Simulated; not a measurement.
## Ge3F2 (fluorine-terminated (110) film, 3 layers): the gap up the ladder of methods

What gap does each level of theory give for Ge3F2 (fluorine-terminated (110) film, 3 layers), and in what time?

Method: density functionals, hybrids and G0W0, plane waves, PAW.

## 1. Set-up

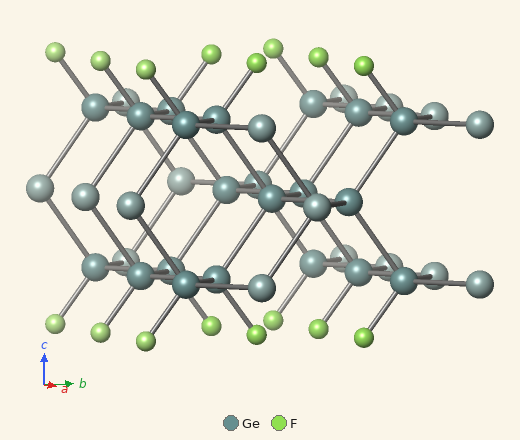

The starting structure, seen from the side, with the c axis up (germanium teal, fluorine green). 2×1×1 cells are drawn. Some periodic images of atoms are drawn too.

The cell holds 10 atoms: 6 Ge and 4 F. Its edges and angles: a = 4.001 Å, b = 5.658 Å, c = 36.800 Å, α = 90.0°, β = 90.0°, γ = 90.0°. It derives from Ge. Vacuum lies along c.

Structure file:

```cif
data_structure
_symmetry_space_group_name_H-M 'P 1'
_symmetry_Int_Tables_number 1
_cell_length_a 4.0008
_cell_length_b 5.6580
_cell_length_c 36.8000
_cell_angle_alpha 90.000
_cell_angle_beta 90.000
_cell_angle_gamma 90.000
_cell_volume 833.03
loop_
_atom_site_label
_atom_site_type_symbol
_atom_site_fract_x
_atom_site_fract_y
_atom_site_fract_z
_atom_site_occupancy
Ge1 Ge 0.00000 0.00313 0.44585 1
Ge2 Ge 0.00000 0.74938 0.50000 1
Ge3 Ge 0.50000 0.50062 0.50000 1
Ge4 Ge 0.50000 0.24687 0.44585 1
Ge5 Ge 0.00000 0.00313 0.55415 1
Ge6 Ge 0.50000 0.24687 0.55415 1
F7 F 0.00000 0.81891 0.40791 1
F8 F 0.50000 0.43109 0.40791 1
F9 F 0.00000 0.81891 0.59209 1
F10 F 0.50000 0.43109 0.59209 1
```

The structure was relaxed with PBEsol (ions only). The runs that relaxed it are not among those shown. The Coulomb interaction is cut off across the vacuum.

The logs state that the PAW files were generated under PBE.

## 2. PBEsol on the 6×4×1 mesh

Levels along a band path and on the mesh show where this functional puts the band edges.

This step: DFT, PBEsol, plane waves, PAW; PAW set soft_1.

File input.yaml:

```yaml
crystal:
  lattice:
    - [4.000810168, 0.0, 0.0]
    - [0.0, 5.658, 0.0]
    - [0.0, 0.0, 36.8]
  atoms:
    - { symbol: Ge, position: [0.0, 0.0031341128, 0.4458517281] }
    - { symbol: Ge, position: [0.0, 0.7493803981, 0.5] }
    - { symbol: Ge, position: [0.5, 0.5006196019, 0.5] }
    - { symbol: Ge, position: [0.5, 0.2468658872, 0.4458517281] }
    - { symbol: Ge, position: [0.0, 0.0031341128, 0.5541482719] }
    - { symbol: Ge, position: [0.5, 0.2468658872, 0.5541482719] }
    - { symbol: F, position: [0.0, 0.8189139309, 0.4079086255] }
    - { symbol: F, position: [0.5, 0.4310860691, 0.4079086255] }
    - { symbol: F, position: [0.0, 0.8189139309, 0.5920913745] }
    - { symbol: F, position: [0.5, 0.4310860691, 0.5920913745] }
  periodic: [true, true, false]
kpoints:
  mp_grid: { grid: [6, 4, 1] }
  band_path:
    path: [[0, 0, 0], [0.5, 0, 0], [0.5, 0.5, 0], [0, 0.5, 0], [0, 0, 0]]
    npoints: 10
hamiltonian:
  xc: pbesol
  pseudopotentials: { kind: paw, paw: { folder: soft_1 }, xc_functional: pbe }
scf:
  occupations: { method: fermi_dirac, width: 0.02 }
  n_extra_bands: 7
output:
  eigenvalues: true
  forces: true
  stress: true
  write_density: true
  write_potential: true
  elf: true
  volumetric_format: npy
```

Run with:

```
> dft run input.yaml --threads 3 --pin off --max-ram 92160MiB --backend cuda --events-out ev --progress --plain --runs-dir out --devices 1 --max-vram 13GiB
```

Numbers of over 12 decimals in the logs are rounded to 6 here.

The program printed:

```text
scf.n_extra_bands = 7 over 56 filled bands (N_el = 112.0): the run solves 63 bands
GPUs: using 1 of 1 available (devices: 1).
Engine: dft, x86_64-unknown-linux-gnu
Pseudopotentials: kind: paw
Pseudopotential: Ge, paw, valence charge 14, recommended cutoff 420 eV (normal), soft_1/Ge.paw
Pseudopotential: F, paw, valence charge 7, recommended cutoff 420 eV (normal), soft_1/F.paw
Functional definition: PBEsol
  exchange = pbesol_x
  correlation = pbesol_c
device memory: the entry about to start is reckoned to put 6.9 GiB on a device that reports 37.5 GiB free (of which the cap on the GPU budget leaves the run 13.0 GiB)
GPU FFT provider: cuFFT
GPU libraries: cuBLAS 13.8.2, cuFFT 12.4.0, cuSOLVER 12.3.4
Crystal: 10 atoms, lattice volume = 833.026 Å³
Basis set: ecut = 420 eV, 16365 PW (Γ), exchange–correlation on 54×80×500 points (8 copies of the dense FFT grid, shifted against one another)
Bands: 63, of which v1, the nominal top of the filled ones, is band 56 counted from 1 (55 counted from 0)
Symmetry: 8 space group operations
Space group: Pmma (ITA 51), of the structure as read, at distance tolerance 9.4e-5 Å
k-points: 12 of 24
Non-local potential: Ge, projectors of the file, l = 0: 2, l = 1: 2, l = 2: 3, l = 3: 1
Non-local potential: F, projectors of the file, l = 0: 2, l = 1: 2, l = 2: 1
PAW form: soft (Blöchl's): semilocal exchange-correlation on the pseudo side does not see the compensation charge
PAW frozen core: Ge, regenerated for the run's functional, and the local potential with it (the file was generated under x = pbe(κ = 0.804, μ = 0.219515), c = pbe(β = 0.066725))
PAW frozen core: F, regenerated for the run's functional, and the local potential with it (the file was generated under x = pbe(κ = 0.804, μ = 0.219515), c = pbe(β = 0.066725))
PAW one-centre angular grid: Ge, 590 points (default); XC on 64 Gauss nodes
PAW one-centre angular grid: F, 110 points (default); XC on 64 Gauss nodes
Initial density: superposition of atomic densities (neutral atoms: chi_scale 0, normalization atom)
Initial wavefunctions: pseudopotential atomic-orbital guess
GPU buffer pool allocated for 270000 grid points (all kernels)
GPU transforms: local potential and band sums: pruned to the plane-wave sphere, on 27×40×250
Functional: x = pbesol(κ = 0.804, μ = 0.123457), c = pbesol(β = 0.046)
SCF iter   1: F=—  HF=-28724.861541 eV  |F-HF|=—  |Δ(HF+E_count)|=         —  Δρ=3.64e-2  dr2=1.10e1  ethr=3.10e-3  ⟨swp⟩=10.0  Hψ=3842  notcnv=0
preconditioner: auto → Resta (q_TF=auto, 1.953 Å⁻¹)  ε∞=1.5  [insulator: Δε(μ)=0.505 eV  Ē_g=20.120 eV  σ=0.020 eV  W_gap=1.00  n_scr=98 (ndim 8)  ℏωp=13.6 eV  f_vac=0.752  D(μ)=0.00/eV (n_scr^D=0)  ε∞_Penn≈1.5  vacuum switching on, ρ_ref=2.9e-2 e/Å³]
SCF iter   2: F=—  HF=-28723.148155 eV  |F-HF|=—  |Δ(HF+E_count)|=    1.71e0  Δρ=3.04e-2  dr2=5.59e0  ethr=3.10e-3  ⟨swp⟩=4.8  Hψ=1563  notcnv=0  defer=22
SCF iter   3: F=—  HF=-28722.191095 eV  |F-HF|=—  |Δ(HF+E_count)|=   9.57e-1  Δρ=9.39e-3  dr2=6.50e-1  ethr=3.10e-3  ⟨swp⟩=3.6  Hψ=1400  notcnv=0  defer=24
SCF iter   4: F=—  HF=-28722.101665 eV  |F-HF|=—  |Δ(HF+E_count)|=   8.94e-2  Δρ=3.00e-3  dr2=1.07e-1  ethr=5.81e-4  ⟨swp⟩=3.9  Hψ=1388  notcnv=0  defer=22
SCF iter   5: F=—  HF=-28722.086529 eV  |F-HF|=—  |Δ(HF+E_count)|=   1.51e-2  Δρ=1.04e-3  dr2=1.19e-2  ethr=9.58e-5  ⟨swp⟩=3.9  Hψ=1179  notcnv=0  defer=22
SCF iter   6: F=—  HF=-28722.084508 eV  |F-HF|=—  |Δ(HF+E_count)|=   2.02e-3  Δρ=2.44e-4  dr2=3.60e-4  ethr=1.06e-5  ⟨swp⟩=3.1  Hψ=1307  notcnv=0  defer=22
SCF iter   7: F=—  HF=-28722.084471 eV  |F-HF|=—  |Δ(HF+E_count)|=   3.67e-5  Δρ=9.79e-5  dr2=9.09e-5  ethr=3.21e-7  ⟨swp⟩=3.2  Hψ=1350  notcnv=0  defer=22
SCF iter   8: F=—  HF=-28722.084811 eV  |F-HF|=—  |Δ(HF+E_count)|=   3.40e-4  Δρ=1.30e-5  dr2=1.55e-6  ethr=8.12e-8  ⟨swp⟩=2.4  Hψ=981  notcnv=0  defer=22
SCF iter   9: F=-28722.084811 eV  HF=-28722.084811 eV  |F-HF|=2.16e-8  |Δ(HF+E_count)|=   9.76e-8  Δρ=2.95e-6  dr2=3.20e-8  ethr=8.93e-11  ⟨swp⟩=23.2  Hψ=9430  notcnv=0
SCF 1 converged in 9 iterations: F = -28722.084811 eV  dr2 = 3.20e-8
  Residual-converged pass: ⟨swp⟩=1.2  Hψ=825  notcnv=0  max |occ|·‖R‖ = 7.0e-9 eV (tolerance 1.0e-8 eV)  dr2=3.20e-8  dr2_onsite=1.04e-8  max |Δocc| = 9.8e-18
[...]
device memory: the entry about to start is reckoned to put 5.1 GiB on a device that reports 42.5 GiB free (of which the cap on the GPU budget leaves the run 13.0 GiB)
NSCF: frozen V_eff on 41 k-points
WARN: The output density's exchange-correlation potential varies sharply where the density is thin. Do not read a vacuum level from v_tot or v_xc, or from such a field of the output density. On a cell that repeats whose density bears no net charge and no dipole along the vacuum's axis use v_es (v_loc + v_h of the components); under efield.dipole_correction with no amplitude use v_es + v_field, which holds any externa [...]
SCF converged after 9 iterations
Free energy (F): -28722.084811 eV
Harris-Foulkes:  -28722.084811 eV  (|F-HF|=2.16e-8)
Internal energy: -28722.084811 eV  (E = F + TS)
E sigma→0 (E₀):  -28722.084811 eV
Entropy (-TS):   -0.000000 eV (-0.000 meV/atom)
Fermi energy:    -6.493201 eV
--- Per-component energies (eV) ---
  E_band       = -2656.137538
  E_kinetic    = 1341.990028
  E_local      = -348733.576463  (includes V_loc(G=0)·N_el)
  E_nonlocal   = 1672.262980
  E_hartree    = 172945.038004
  E_xc         = -725.719404
  E_vxc        = -776.898741  (∫ρ·V_xc dr)
  E_paw        = -12632.062420  (= ΣΔE_a)
  E_vpaw       = -2049.996558  (= ΣTr[D̂ρ^β])
  E_aug_tail   = 0.002904  (compensation charges beyond the density's cutoff)
  E_ewald      = 157404.302163
  E_core_change = 5.677397  (= ΣΔE_core)
  E_smearing   = -0.000000  (= −TS)
  E_closure    = 0.000000  (closes the sum)
  Σ components = -28722.084811   (vs F -28722.084811, Δ=0.00e0)
--- Forces (eV/Å), atoms counted from 1 ---
  atom   1  Ge    -0.00000000    -0.00434100     0.00051869
  atom   2  Ge    -0.00000000     0.00358689    -0.00000000
  atom   3  Ge     0.00000000    -0.00358689     0.00000000
  atom   4  Ge     0.00000000     0.00434100     0.00051869
  atom   5  Ge    -0.00000000    -0.00434100    -0.00051869
  atom   6  Ge     0.00000000     0.00434100    -0.00051869
  atom   7  F     -0.00000000    -0.00054717    -0.00165421
  atom   8  F      0.00000000     0.00054717    -0.00165421
  atom   9  F     -0.00000000    -0.00054717     0.00165421
  atom  10  F      0.00000000     0.00054717     0.00165421
  max |Σ_I F_I| component: 1.08e-19 eV/Å
--- 2D stress c σ (N/m, compression-positive) ---
        2.468215      -0.000000       0.000000
       -0.000000       0.641517       0.000000
        0.000000       0.000000       0.000000
  P = ½ c Tr σ = 1.5549 N/m
--- Band table (eV; the first three rows and the last of 12) ---
  k-point 0: bands = [... 52 lower, -8.9410, -8.5661, -7.5463, -6.7891, -5.8454, -5.5659, -5.0100, -4.6423, ... 3 higher]
  k-point 1: bands = [... 52 lower, -8.7417, -8.3139, -7.5073, -7.2605, -6.1759, -5.2364, -5.2256, -4.3365, ... 3 higher]
  k-point 2: bands = [... 52 lower, -8.3532, -7.8685, -7.6219, -7.4681, -6.1743, -5.5424, -5.0362, -4.1344, ... 3 higher]
  k-point 11: bands = [... 52 lower, -8.8097, -8.8097, -8.7033, -8.7033, -5.2587, -5.2587, -3.3545, -3.3545, ... 3 higher]
```

Wall time 10 s (1 × NVIDIA H100 80GB HBM3 (shared by 6 runs) with 3 threads of AMD EPYC 7R13 (Zen 3), shared host); peak memory 1.4 GiB; 14 s of CPU time.

In the SCF lines HF is the Harris–Foulkes energy and dr2 the Hartree energy of the density residual, in eV; the loop may stop once dr2 is under the threshold and the program's other checks hold. Hψ counts applications of the Hamiltonian.

Numbers from this step:

| Quantity | Value |
| --- | --- |
| filled bands | 56 |
| gap | 0.5809 eV |
| valence top at | Γ |
| conduction bottom at | k = (0.000, 0.350, 0.000) |
| least direct gap | 0.9390 eV |
| cell height | 36.8 Å |
| thickness between outer atoms | 6.778 Å |
| ionisation potential (top face) | 6.789 eV |
| electron affinity (top face) | 6.208 eV |

Over mesh and path the gap is 0.581 eV, from k = Γ to k = (0.000, 0.350, 0.000). The least direct gap found is 0.939 eV, at k = (0.000, 0.100, 0.000). The program's warnings for this run: xc potential rough in thin density.

## 3. PBEsol+SOC on the 6×4×1 mesh

This run has two-component orbitals with spin-orbit coupling.

This step: DFT, PBEsol with spin-orbit coupling, plane waves, PAW; PAW set soft_1.

Edit input.yaml of step 2 so:

```diff
@@ -20,10 +20,19 @@
   band_path:
-    path: [[0, 0, 0], [0.5, 0, 0], [0.5, 0.5, 0], [0, 0.5, 0], [0, 0, 0]]
-    npoints: 10
+    path:
+      - [0.0, 0.0, 0.0]
+      - [0.5, 0.0, 0.0]
+      - [0.5, 0.5, 0.0]
+      - [0.0, 0.5, 0.0]
+      - [0.0, 0.35, 0.0]
+      - [0.0, 0.1, 0.0]
+    npoints: 1
 hamiltonian:
   xc: pbesol
-  pseudopotentials: { kind: paw, paw: { folder: soft_1 }, xc_functional: pbe }
+  pseudopotentials: { kind: paw_fr, paw: { folder: soft_1 }, xc_functional: pbe }
 scf:
   occupations: { method: fermi_dirac, width: 0.02 }
-  n_extra_bands: 7
+  n_extra_bands: 14
+magnetization:
+  noncollinear: true
+  spin_orbit: true
 output:
```

The program printed:

```text
[...]
GPUs: using 1 of 1 available (devices: 1).
[...]
non-collinear run that drives no moment, with spin-orbit: no starting moment large enough to seed its density (crystal.atoms[].spin), no starting occupations that ask for one, no magnetisation constraint and no magnetic field, so the semilocal B_xc is pinned to zero
[...]
GPU FFT provider: cuFFT
GPU libraries: cuBLAS 13.8.2, cuFFT 12.4.0, cuSOLVER 12.3.4
Crystal: 10 atoms, lattice volume = 833.026 Å³
Basis set: ecut = 420 eV, 16365 PW (Γ), exchange–correlation on 54×80×500 points (8 copies of the dense FFT grid, shifted against one another)
Bands: 126, of which v1, the nominal top of the filled ones, is band 112 counted from 1 (111 counted from 0)
Symmetry: 8 space group operations + 8 with time reversal
[...]
k-points: 12 of 24
[...]
atom   6  Ge     0.00000000     0.00376049    -0.00151993
  atom   7  F     -0.00000000    -0.00006652    -0.00102125
  atom   8  F      0.00000000     0.00006652    -0.00102125
  atom   9  F     -0.00000000    -0.00006652     0.00102125
  atom  10  F      0.00000000     0.00006652     0.00102125
  max |Σ_I F_I| component: 8.67e-19 eV/Å
--- 2D stress c σ (N/m, compression-positive) ---
        2.452804      -0.000000       0.000000
       -0.000000       0.629640       0.000000
        0.000000       0.000000       0.000000
  P = ½ c Tr σ = 1.5412 N/m
--- Band table (eV; the first three rows and the last of 12) ---
  k-point 0: bands = [... 108 lower, -7.5468, -7.5468, -6.7887, -6.7887, -5.8429, -5.8429, -5.5649, -5.5649, ... 10 higher]
  k-point 1: bands = [... 108 lower, -7.5058, -7.5058, -7.2594, -7.2594, -6.1742, -6.1742, -5.2416, -5.2416, ... 10 higher]
  k-point 2: bands = [... 108 lower, -7.6376, -7.6376, -7.4523, -7.4523, -6.1734, -6.1734, -5.5417, -5.5417, ... 10 higher]
  k-point 11: bands = [... 108 lower, -8.6862, -8.6862, -8.6862, -8.6862, -5.2581, -5.2581, -5.2581, -5.2581, ... 10 higher]
[key lines of the parts left out:]
SCF converged after 9 iterations
Magnetization: |M| = 0.0000 μB,  M = (+0.0000, +0.0000, +0.0000) μB
Free energy (F): -28722.656268 eV
Fermi energy:    -6.492292 eV
```

Elapsed: 12 s, on 1 × NVIDIA H100 80GB HBM3 (shared by 6 runs) with 3 threads; peak memory 2.3 GiB; 23 s of CPU time.

This step gave:

```yaml
gap: 0.5818 eV
valence_top_at: Γ
conduction_bottom_at: k = (0.000, 0.350, 0.000)
least_direct_gap: 0.9409 eV
cell_height: 36.8 Å
thickness_between_outer_atoms: 6.778 Å
ionisation_potential_top_face: 6.789 eV
electron_affinity_top_face: 6.207 eV
```

Over mesh and listed points the gap is 0.582 eV, from k = Γ to k = (0.000, 0.350, 0.000). The least direct gap found is 0.941 eV, at k = (0.000, 0.100, 0.000). PBEsol+SOC against PBEsol: 0.582 − 0.581 = +0.001 eV, with the same mesh, set of files (read in its fully relativistic form for the spin-orbit run) and cutoff, and both edges at the same k points. The spin-orbit run sees mesh and listed points alone, so its gap is an upper bound: the coupling can move an edge off these points, and the change over the zone, its sign included where it is small, is not known. The program's warnings for this run: xc potential rough in thin density.

## 4. HSE06 on the 6×4×1 mesh

HSE06 mixes in a quarter of exact exchange at short range.

This step: DFT, HSE06, plane waves, PAW; PAW set soft_1.

Edit input.yaml of step 3 so:

```diff
@@ -29,17 +29,8 @@
 hamiltonian:
-  xc: pbesol
-  pseudopotentials: { kind: paw_fr, paw: { folder: soft_1 }, xc_functional: pbe }
+  xc: hse06
+  pseudopotentials: { kind: paw, paw: { folder: soft_1 } }
 scf:
-  occupations: { method: fermi_dirac, width: 0.02 }
-  n_extra_bands: 14
-magnetization:
-  noncollinear: true
-  spin_orbit: true
+  occupations: { method: fixed }
+  n_extra_bands: 7
 output:
   eigenvalues: true
-  forces: true
-  stress: true
-  write_density: true
-  write_potential: true
-  elf: true
-  volumetric_format: npy
```

The program printed:

```text
[...]
GPUs: using 1 of 1 available (devices: 1).
[...]
davidson cushion auto → on  (no smearing: the cushion is to keep the highest requested band from converging to the state above it; pin scf.eigensolver.cushion to override)
[...]
GPU FFT provider: cuFFT
GPU libraries: cuBLAS 13.8.2, cuFFT 12.4.0, cuSOLVER 12.3.4
Crystal: 10 atoms, lattice volume = 833.026 Å³
Basis set: ecut = 420 eV, 16365 PW (Γ)
[...]
k-point 0: bands = [... 52 lower, -9.7769, -9.2322, -8.2913, -7.3989, -5.5096, -5.4628, -4.8103, -4.4615, ... 3 higher]
  k-point 1: bands = [... 52 lower, -9.5421, -9.0855, -8.2567, -7.9146, -5.9684, -5.1033, -5.0613, -4.0917, ... 3 higher]
  k-point 2: bands = [... 52 lower, -9.0396, -8.6494, -8.3490, -8.2219, -6.0485, -5.3458, -4.8943, -3.7727, ... 3 higher]
  k-point 11: bands = [... 52 lower, -9.7017, -9.7017, -9.4691, -9.4691, -5.0595, -5.0595, -3.0905, -3.0905, ... 3 higher]
  the weakly bound empty levels are not read free of the cell's end (exact_exchange)
[key lines of the parts left out:]
Free energy (F): -29007.059830 eV
Fermi energy:    -7.398868 eV
```

It took 87 s on 1 × NVIDIA H100 80GB HBM3 (shared by 6 runs) with 3 threads; peak memory 2.7 GiB.

This step gave:

- gap: 1.349 eV
- valence top at: Γ
- conduction bottom at: k = (0.000, 0.350, 0.000)
- least direct gap: 1.866 eV
- ionisation potential (top face): 7.399 eV
- electron affinity (top face): 6.050 eV
- exact-exchange fraction: 0.25

Over mesh and listed points the gap is 1.349 eV, from k = Γ to k = (0.000, 0.350, 0.000). The least direct gap found is 1.866 eV, at k = (0.000, 0.100, 0.000). On the 6×4×1 mesh alone the same run gives 1.350 eV, so that mesh misses an edge of HSE06: 1.350 − 1.349 = +0.001 eV. HSE06 against PBEsol: 1.349 − 0.581 = +0.768 eV, with the same mesh, files and cutoff, and both edges at the same k points.

## 5. G0W0@PBEsol, 4×4×1 mesh, 1228 empty bands, screening to 75 eV, PAW set soft_1 files

G0W0 replaces the xc potential by a self-energy built once from the orbitals of the start. Levels are corrected in the window of bands that the input names, at points of the mesh.

This step: G0W0 on PBEsol, plane waves, PAW; PAW set soft_1.

Edit input.yaml of step 4 so:

```diff
@@ -18,19 +18,14 @@
 kpoints:
-  mp_grid: { grid: [6, 4, 1] }
-  band_path:
-    path:
-      - [0.0, 0.0, 0.0]
-      - [0.5, 0.0, 0.0]
-      - [0.5, 0.5, 0.0]
-      - [0.0, 0.5, 0.0]
-      - [0.0, 0.35, 0.0]
-      - [0.0, 0.1, 0.0]
-    npoints: 1
+  mp_grid: { grid: [4, 4, 1] }
 hamiltonian:
-  xc: hse06
-  pseudopotentials: { kind: paw, paw: { folder: soft_1 } }
+  xc: pbesol
+  pseudopotentials: { kind: paw, paw: { folder: soft_1 }, xc_functional: pbe }
 scf:
   occupations: { method: fixed }
-  n_extra_bands: 7
-output:
-  eigenvalues: true
+  convergence: { dr2_threshold: 1.0e-10 }
+gw:
+  n_empty_bands: 1228
+  ecut_chi: 75.0
+  qp_bands: [v3, c3]
+  qp_kpoints: band_edges
+  screening: { model: contour_deformation }
```

The program printed:

```text
GPUs: using 1 of 1 available (devices: 1).
[...]
GPU FFT provider: cuFFT
GPU libraries: cuBLAS 13.8.2, cuFFT 12.4.0, cuSOLVER 12.3.4
Crystal: 10 atoms, lattice volume = 833.026 Å³
Basis set: ecut = 420 eV, 16365 PW (Γ)
Bands: 68, of which v1, the nominal top of the filled ones, is band 56 counted from 1 (55 counted from 0)
Symmetry: 8 space group operations
[...]
k-points: 9 of 16
[...]
1    55     -7.4967   -18.2139     1.9405   -15.8170  0.6848    -7.9742    -7.9532  root
[...]
8    56     -8.6961   -17.1936     1.8756   -14.9035  0.6816    -9.1271    -9.1106  root
     8    57     -5.2495   -11.3573    -3.3755   -15.2331  0.6990    -4.7237    -4.7492  root
     8    58     -5.2495   -11.3573    -3.3755   -15.2331  0.6990    -4.7237    -4.7492  root
     8    59     -3.3494    -8.0549    -4.0696   -12.5130  0.6878    -2.9461    -2.9610  root
[key lines of the parts left out:]
SCF converged after 12 iterations
Free energy (F): -28721.944605 eV
Fermi energy:    -6.777018 eV
```

It took 1.8 min on 1 × NVIDIA H100 80GB HBM3 (shared by 6 runs) with 3 threads; peak memory 6.9 GiB; 3.2 min of CPU time.

This step gave:

```
bands summed                                    : 1284
plane waves in the screening matrix             : 1193
G0W0 gap over the corrected points              : 1.380 eV
k of the valence top                            : 0, 0, 0
k of the conduction bottom                      : 0, -0.5, 0
starting gap on the mesh                        : 0.6067 eV
Z at the valence top                            : 0.6987
Z at the conduction bottom                      : 0.7027
least direct G0W0 gap over the corrected points : 1.865 eV
```

Over 5 of 9 irreducible mesh points the G0W0 gap is 1.380 eV, from k = Γ to k = (0.000, -0.500, 0.000). The PBEsol gap of this run on the mesh is 0.607 eV. The two states that bound the G0W0 gap lie that far apart at the start, so the correction of the gap is 1.380 − 0.607 = +0.773 eV.

(Continued in part 2 of 2.)

[Paths, hosts, dates, memory and timing lines, banners, echoed tables and standing remarks are left out of the program output.]

[Logs are printed without paths, hosts, clocks, repeated set-up lines and the standing remarks that a program may print on its own settings, such as how far it seeks lower states.]

[Runs of the session that timed out or met a known fault of the program may be left out.]

[Cells called generated may have been cut or substituted from an entry of the Crystallography Open Database or the Materials Project.]

[Hosts, paths, dates, database ids (printed as entryN), source tags and the programs' standing remarks are cut or masked in the printed files.]
